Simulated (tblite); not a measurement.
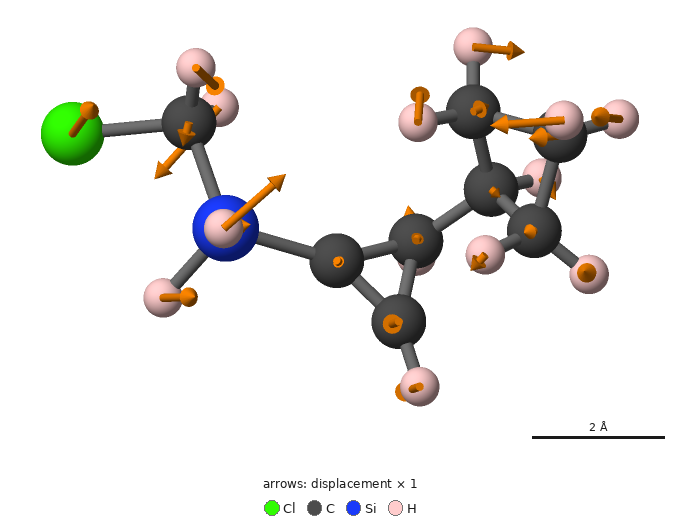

This is a relaxation of C8H13ClSi. The starting structure is drawn; orange arrows show the displacements, at their true length. The two geometries are superimposed by the best rigid fit.

The picture is a ball-and-stick view, seen at a tilt.

All numbers below come from tblite 0.8.0, GFN2-xTB geometry optimisation, gas phase. 

Describe the change and its energy.

Answer. Over 226 geometry steps the energy falls by 102.2 kJ/mol. The atom that moves furthest after the best rigid fit is an H atom (1.48 Å). Largest moves by element: H 1.48 Å, Cl 1.30 Å, C 0.74 Å, Si 0.49 Å. Near-neighbour distances that change, for instance: C–Si 1.841 → 1.914 Å, C–C 1.479 → 1.522 Å, C–H 1.105 → 1.063 Å, C–H 1.129 → 1.088 Å. Bond angles that change, for instance: C–C–C 112.5° → 122.1°, Si–C–C 145.1° → 153.6°, H–C–H 116.6° → 108.8°. Among other motions, torsion angles change about C–Si by about 60°, C–Si by about 35°, C–C by about 25°. The run took 4.6 s on 1 thread of Arm Neoverse N1 (shared host).
